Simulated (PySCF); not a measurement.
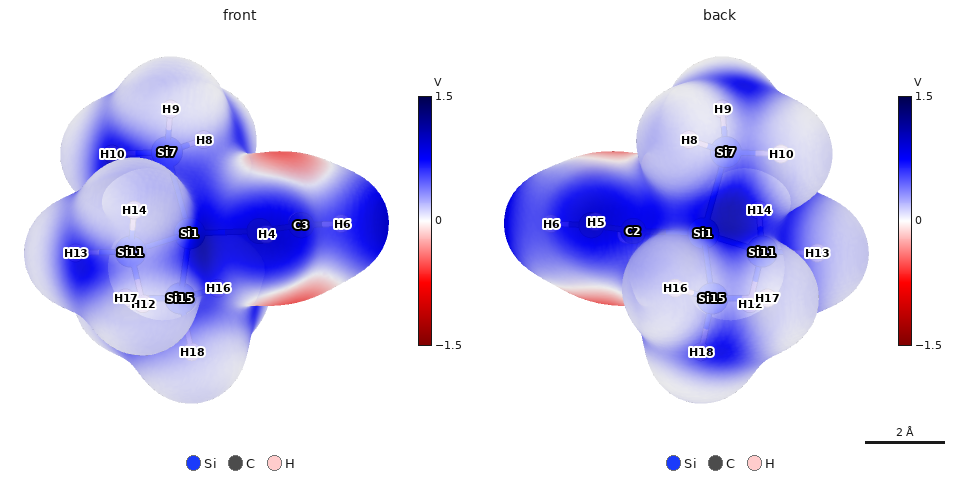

*C$_{2}$H$_{12}$Si$_{4}$ (Si(vinyl)(SiH3)3). The molecular electrostatic potential painted on the density surface at 0.002 e/bohr³, seen from the front and from behind; the colour scale runs from red (negative) to blue (positive).*

Geometry: PBE0-D3(BJ)/def2-SVP.

Level of theory: PySCF, PBE0/pcSseg-1, SCF density, gas phase, non-relativistic.

```xyz
18

Si   -0.0951    0.1817   -0.0613
C    -0.0571    0.1033    1.8227
C     0.4289   -0.9388    2.5075
H    -0.4466    0.9593    2.3888
H     0.8337   -1.8267    2.0073
H     0.4454   -0.9533    3.6029
Si    2.0956    0.2098   -0.8974
H     2.8272   -1.0163   -0.4478
H     2.8331    1.4146   -0.4048
H     2.0788    0.2334   -2.3935
Si   -1.2067    2.1081   -0.8011
H    -2.6211    2.1207   -0.3121
H    -1.2152    2.1415   -2.2963
H    -0.5194    3.3384   -0.2970
Si   -1.1830   -1.7009   -0.9375
H    -0.5033   -2.9517   -0.4746
H    -1.1400   -1.6643   -2.4327
H    -2.6114   -1.7420   -0.4954
```

Question: Where is the surface potential most negative and most positive?

Answer: The most negative region (about −0.4 V) lies over the π face of C2 and C3, the most positive (about +1.1 V) over Si7, Si11 and Si15.

Question: How polar is the molecule by this calculation?

Answer: Its dipole moment is 0.90 D.

Time and hardware: the PBE0/pcSseg-1 NMR shielding run behind this (18 atoms in its input) took 29 s (wall time) on one thread of Intel Xeon 6975P-C, with a peak memory of 1.1 GiB. The host was shared with other jobs, which can slow a run.
